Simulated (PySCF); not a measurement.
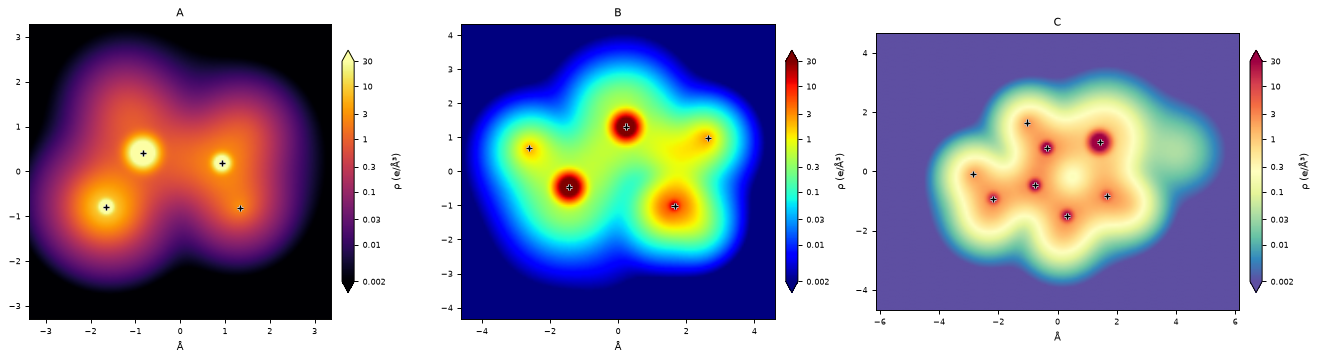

The electron density of 3 systems, each on a plane through atoms (crosses mark nuclei in the plane).

Theory: PBE0/pcSseg-1, SCF density, gas phase, non-relativistic (PySCF).

System 1: C2H5OP, the plane of atoms O1, P2 and C4. Geometry: GFN2-xTB, normal-mode sample at 300 K.

| atom | x (Å) | y (Å) | z (Å) |
| --- | --- | --- | --- |
| O | 1.6848 | 0.1615 | 1.4426 |
| P | 1.0839 | -0.1065 | 0.1419 |
| C | -0.4397 | 0.8336 | -0.2267 |
| C | -0.5899 | -0.7378 | 0.1320 |
| H | 1.8706 | -0.5285 | -0.9384 |
| H | -0.5946 | 1.3285 | -1.2424 |
| H | -0.6093 | 1.5244 | 0.6642 |
| H | -0.8165 | -1.4001 | -0.6666 |
| H | -1.1072 | -0.8697 | 1.0730 |

System 2: C6H14AlP, the plane of atoms P4, C3 and H12. Geometry: GFN2-xTB.

```xyz
22

C     3.0398    0.3897    0.3190
C     1.5672    0.2605    0.1236
C     0.6859    1.2541    0.2221
P    -1.0239    0.7262    0.0136
C    -1.5601    1.5543   -1.5431
Al   -2.4991   -0.1781    1.7836
C    -0.4795   -0.9430   -0.5567
C     1.0002   -1.0977   -0.1811
H     3.5701    0.0588   -0.5735
H     3.3611   -0.2412    1.1470
H     3.3175    1.4180    0.5345
H     0.9370    2.2704    0.4808
H    -2.4934    1.0974   -1.8687
H    -1.7387    2.6092   -1.3406
H    -0.8017    1.4524   -2.3174
H    -3.0361    1.0752    2.5479
H    -1.3663   -1.0555    2.4445
H    -3.4290   -0.9055    0.7335
H    -1.1021   -1.6963   -0.0628
H    -0.6306   -1.0300   -1.6349
H     1.1039   -1.7221    0.7099
H     1.5671   -1.5793   -0.9822
```

System 3: CH13NSi4, the plane of atoms Si3, Si4 and H13. Geometry: GFN2-xTB, MD frame at 250 fs, 600 K.

```xyz
19

N    -1.6823    0.0161   -0.7362
C    -2.1542    0.3649    0.7048
Si   -0.7420   -0.2130    1.8197
Si    1.2552   -0.0998    0.4073
Si    1.2197   -2.0876   -0.7635
Si    1.6127    2.0784   -0.5622
H    -1.9948   -0.9611   -0.9046
H    -2.2863    0.3905   -1.4510
H    -3.0319   -0.2424    1.0336
H    -2.4515    1.4735    0.7501
H    -0.2911    0.8707    2.7807
H    -1.0239   -1.3429    2.6692
H     2.1928   -0.1072    1.7546
H     2.6145   -2.4163   -1.0721
H     0.5946   -1.7294   -1.9345
H     0.4806   -3.3040   -0.1716
H     2.9303    2.2035   -1.2279
H     0.3725    2.6829   -0.8449
H     1.7519    2.9058    0.9155
```

**Which map belongs to which system?**

Panel A is system 1, C2H5OP: the plane holds O, P, C and H. P–O (1.46 Å): ρ at the midpoint is about 1.9 e/Å³. Panel B is system 3, CH13NSi4: the plane holds N, Si and H. Panel C is system 2, C6H14AlP: the plane holds C, P and H. C–C (1.33 Å): ρ is about 2.3 e/Å³ halfway.

Timing: 3 timed runs behind this (PBE0/pcSseg-1 NMR shielding; inputs of 9 to 22 atoms) took 24 s to 2.5 min of wall time each, on one thread (processor not recorded).
